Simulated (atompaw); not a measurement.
# A PAW (atompaw) potential for Eu, from input to tests

Aim: build the potential from the settings below, then test how well it stands in for the atom: scattering, ghost states and the plane-wave cutoff that it needs.

The numbers are computed with atompaw 4.2.0.5 (PBEsol, scalar-relativistic, spin-unpolarised reference atom).

**1. Starting point**

The settings as typed:

```
element                 : europium (Eu, Z = 63)
type                    : PAW
frozen core             : [Kr] 4d10 5s2
valence charge          : 15
reference configuration : 4f7 5p6 5d0 6s0.5 6p0 (charge +1.5)
partial waves           : 6s (bound): rc 2.85 bohr; 6s channel at 1.6 Ry: rc 2.85 bohr; 5p (bound): rc 2.30 bohr; 6p (bound, empty): rc 3.00 bohr; 5d (bound, empty): rc 3.00 bohr; 5d channel at -0.25 Ry: rc 3.00 bohr; 4f (bound): rc 1.70 bohr; 4f channel at 0.7 Ry: rc 1.70 bohr
local potential         : bessel scheme, radius 2.25 bohr
core correction         : smooth core density matched at 2.65 bohr
augmentation charge     : sinc compensation charge, radius 2.70 bohr; PAW radius 3.00 bohr; waves and projectors: custom rrkj gramschmidtortho
```

An earlier all-electron run gives the scale for the radii.

All-electron outer shells of the reference configuration (PBEsol, scalar-relativistic, ld1.x):

| shell | level (eV) | outermost node (bohr) | outermost maximum (bohr) |
| --- | --- | --- | --- |
| 4d | -144.39 | 0.27 | 0.57 |
| 5s | -54.50 | 0.67 | 1.23 |
| 5p | -33.55 | 0.72 | 1.41 |
| 4f | -12.45 | – | 0.60 |
| 6s | -11.11 | 1.65 | 3.26 |
| 5d | -10.25 | 0.82 | 2.03 |
| 6p | -7.52 | 1.97 | 4.13 |

**2. The generation run**

Input file Eu.input:

```
Eu 63
GGA-PBESOL scalarrelativistic loggrid 2001 logderivrange -4 5 226
6 6 5 4 0 0
6 0 0.5
6 1 0
5 2 0
4 3 7
0 0 0
c
c
c
c
c
v
c
c
c
v
v
c
c
v
v
3
3.00 2.70 2.25 2.65
y
1.6
n
n
y
-0.25
n
y
0.7
n
custom rrkj gramschmidtortho sinc
bessel
2.85
2.85
2.30
3.00
3.00
3.00
1.70
1.70
PWSCFOUT
UPFDX 0.0125d0 UPFXMIN -7.d0 UPFZMESH 63.d0
END
```

On the command line:

```console
$ atompaw < Eu.input > Eu.log
```

What the program wrote to the file Eu (summary file):

```text
 Completed calculations for Eu (AE)

 Exchange-correlation type: GGA, Perdew-Burke-Ernzerhof modified (PBEsol)

 Radial integration grid is logarithmic 
 r0 =   1.0731559E-04 h =   6.7608823E-03   n =      2001 rmax =   8.0000000E+01

 Scalar relativistic calculation

 AEatom converged in  38 iterations
   nz     =  63.00
   delta  =       7.801187439653E-17

 All Electron Orbital energies:         
  n  l      occupancy      energy
  1  0      2.0000000E+00 -3.5544476E+03
  2  0      2.0000000E+00 -5.8430195E+02
  3  0      2.0000000E+00 -1.2911247E+02
  4  0      2.0000000E+00 -2.6182505E+01
  5  0      2.0000000E+00 -4.0055476E+00
  6  0      5.0000000E-01 -8.1667688E-01
  2  1      6.0000000E+00 -5.2071672E+02
  3  1      6.0000000E+00 -1.0932783E+02
  4  1      6.0000000E+00 -1.9674726E+01
  5  1      6.0000000E+00 -2.4661458E+00
  6  1      0.0000000E+00 -5.5304396E-01
  3  2      1.0000000E+01 -8.2871102E+01
  4  2      1.0000000E+01 -1.0612386E+01
  5  2      0.0000000E+00 -7.5365900E-01
  4  3      7.0000000E+00 -9.1480407E-01

 Total energy
   Total                    :   -21679.80286318363505

 ---
 Completed calculations for Eu (SC)

 Exchange-correlation type: GGA, Perdew-Burke-Ernzerhof modified (PBEsol)

 Radial integration grid is logarithmic 
 r0 =   1.0731559E-04 h =   6.7608823E-03   n =      2001 rmax =   8.0000000E+01

 Scalar relativistic calculation

 SCatom converged in   4 iterations
   nz     =  63.00
   delta  =       1.393596393392E-15

 Valence Electron Orbital energies:         
  n  l      occupancy      energy
   6  0      5.0000000E-01 -8.1667688E-01
   5  1      6.0000000E+00 -2.4661458E+00
   6  1      0.0000000E+00 -5.5304396E-01
   5  2      0.0000000E+00 -7.5365900E-01
   4  3      7.0000000E+00 -9.1480407E-01

 Total energy
   Total                    :   -21679.80286318501749
   Valence                  :     -591.44139990719100

 PAW parameters: 
       lmax =            3
         rc =    3.0130849334651644     
        irc =         1516
   rc_shape =    2.7041463038896358     
    rc_vloc =    2.2529365386753466     
    rc_core =    2.6678261328651929     
   Vloc: truncated form - Vps(r)=A.sin(qr)/r for r<rc
   Projector type: RRKJ pseudization + Gram-Schmidt ortho.
   Sinc^2 compensation charge shape zeroed at   2.7041E+00

 Number of basis functions     8
 No.   n  nodes  l      Energy         Cp coeff         Occ
  1    6    5    0   -0.8166769E+00  0.1000000E+01  0.5000000E+00
  2  999    6    0    0.1600000E+01  0.9781074E-01  0.0000000E+00
  3    5    3    1   -0.2466146E+01  0.1000000E+01  0.6000000E+01
  4    6    4    1   -0.5530440E+00  0.1335863E+01  0.0000000E+00
  5    5    2    2   -0.7536590E+00  0.1000000E+01  0.0000000E+00
  6  999    3    2   -0.2500000E+00  0.1563457E-01  0.0000000E+00
  7    4    0    3   -0.9148041E+00  0.1000000E+01  0.7000000E+01
  8  999    1    3    0.7000000E+00  0.5918451E+00  0.0000000E+00

 Eigenvalues of overlap operator (in the basis of projectors):
    1        4.96472171E-04
    2        1.06212075E-01
    3        5.64375030E-01
    4        6.46530904E-01
    5        2.93806150E+00
    6        1.04841202E+01
    7        1.65880648E+01
    8        2.59581956E+02

 Orbital leakage outside PAW augmentation regions
   orb  is_core?  %out_of_sphere
   1 0    T           0.00
   2 0    T          -0.00
   3 0    T          -0.00
   4 0    T           0.00
   5 0    T           0.39
   6 0    F          70.49
   2 1    T           0.00
   3 1    T           0.00
   4 1    T           0.00
   5 1    F           2.24
   6 1    F          88.31
   3 2    T           0.00
   4 2    T           0.00
   5 2    F          31.04
   4 3    F           1.05

 Summary of PAW energies
   Total valence energy     :   -591.44480203606918
   Smooth energy            :     36.51235907362297
   One center               :   -627.95716110969215
   Smooth kinetic           :     36.23374674313663
   Vloc energy              :      4.40065875732601
   Smooth exch-corr         :     -9.09167869580365
   One-center xc            :   -466.93285726528200
```

Wall time 23 s (1 thread of AMD EPYC 7R43, shared host).

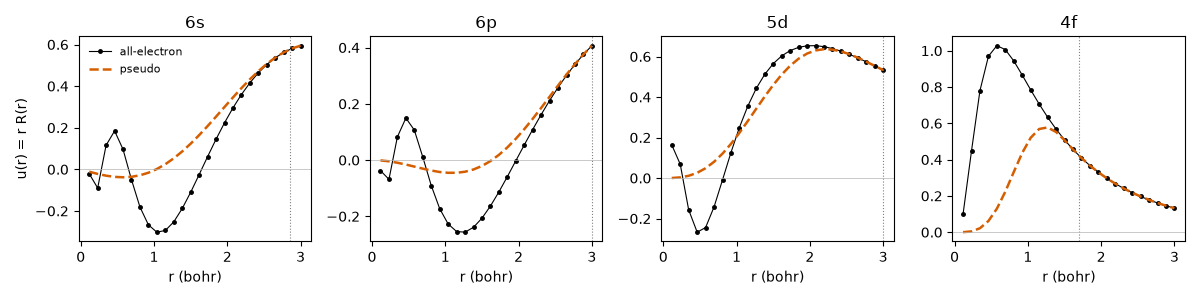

All-electron and pseudo partial waves (6s, 6p, 5d, 4f), with the matching radii dotted. The curves join 26 sampled radii, too few to resolve the innermost nodes.

**3. Does it scatter like the atom?**

Taken from the files of the generation run. The phase is arctan(r·u′/u) with u = r·R, unwrapped, with energies in Ry. A pole is an energy at which the radial function vanishes at the test radius. The pseudo phase is shifted by a multiple of π to meet the all-electron one at the reference energy. Levels narrower than the energy grid can be missing from the poles. The last column is the largest difference on the grid between −1 and +1 Ry.

| channel | radius (bohr) | reference (Ry) | poles AE | poles PS | window around the reference with phases within 0.05 rad (Ry) | largest difference near zero (rad) |
| --- | --- | --- | --- | --- | --- | --- |
| s | 3.01 | -0.82 | -3.96, 1.63 | -1.62, 1.63, 4.98 | -1.6 to 3.3 | 0.002 |
| p | 3.01 | -0.55 | -2.33, 2.88 | -2.33, 2.59 | below 3.7 | 0.029 |
| d | 3.01 | -0.75 | -0.07 | -0.07 | below 2.0 | 0.001 |
| f | 3.01 | -0.91 | -0.88, 2.59 | -0.88, 2.61 | below 4.2 | 0.000 |

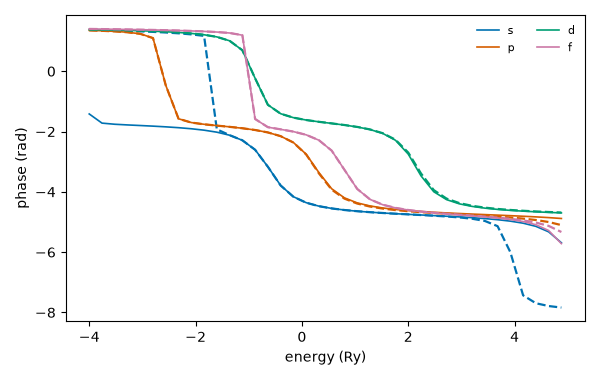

Phases by channel: all-electron solid, pseudo dashed.

**4. Plane-wave convergence, by spherical Bessel functions**

This step uses the generator's waves and projectors in a separate script. Basis: spherical Bessel functions vanishing at 20 bohr, q² up to the cutoff; potential fixed at the reference.

All-electron valence levels (Ry): 6s -0.8167, 5p -2.4661, 6p -0.5530, 5d -0.7537, 4f -0.9148. The lowest levels of each channel (Ry) by cutoff; the last column sums, over occupied levels, occupation times the distance from the level at 400 Ry. A positive value at high cutoff is not a bound level.

```tsv
cutoff (Ry)	s #1	s #2	p #1	p #2	d #1	f #1	Σ f·Δε (mRy)
8	-1.6004	-0.8165	-2.3393	-0.5529	-0.7465	-0.1915	5824.5
12	-1.6134	-0.8166	-2.4590	-0.5530	-0.7535	-0.2164	4931.4
18	-1.6149	-0.8167	-2.4658	-0.5530	-0.7536	-0.6014	2195.7
25	-1.6150	-0.8167	-2.4661	-0.5530	-0.7537	-0.8320	579.8
35	-1.6152	-0.8167	-2.4661	-0.5531	-0.7537	-0.9038	76.8
40	-1.6152	-0.8167	-2.4661	-0.5531	-0.7537	-0.9099	34.0
45	-1.6152	-0.8167	-2.4662	-0.5531	-0.7537	-0.9135	8.8
50	-1.6152	-0.8167	-2.4662	-0.5531	-0.7537	-0.9142	4.5
60	-1.6152	-0.8167	-2.4662	-0.5531	-0.7537	-0.9143	3.6
80	-1.6152	-0.8167	-2.4662	-0.5531	-0.7537	-0.9147	0.6
100	-1.6152	-0.8167	-2.4662	-0.5531	-0.7537	-0.9147	0.3
400	-1.6152	-0.8167	-2.4662	-0.5531	-0.7537	-0.9148	0.0
```

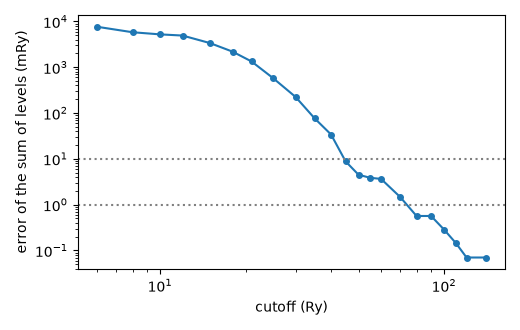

Occupation-weighted error of the valence levels against the cutoff; the dotted lines mark 10 and 1 mRy.

The sum stays within 10 mRy from 45 Ry and within 1 mRy from 80 Ry. The sum leaves out empty levels, which can need more. Ghost test: ghost state, bound below the all-electron valence or empty levels of the same l: s at -22.0 eV.

**5. Results**

```
                                                quantity                                      value
               cutoffs for 10 and 1 mRy, occupied levels                            45 Ry and 80 Ry
                                            bound ghosts                             s at -21.98 eV
largest phase difference near zero energy, channels read                                  0.029 rad
         lowest eigenvalue of the overlap (Bessel basis)                                  0.139 (f)
        share of valence orbitals outside the PAW sphere  6s 70 %, 5p 2 %, 6p 88 %, 5d 31 %, 4f 1 %
                                                UPF file                                    written
```

**Reading.** A bound ghost (s) makes it unfit for use: electrons can fall into a state that the atom doesn't have. The potential is of middling hardness: the looser tolerance needs 45 Ry. The slowest occupied level is 4f: taken alone it needs 50 Ry to come within 1 mRy, against 15 Ry for 5p. Near zero energy the phases of the channels with partial waves agree within 0.029 rad. These are tests on the free atom; a crystal test is still owed.
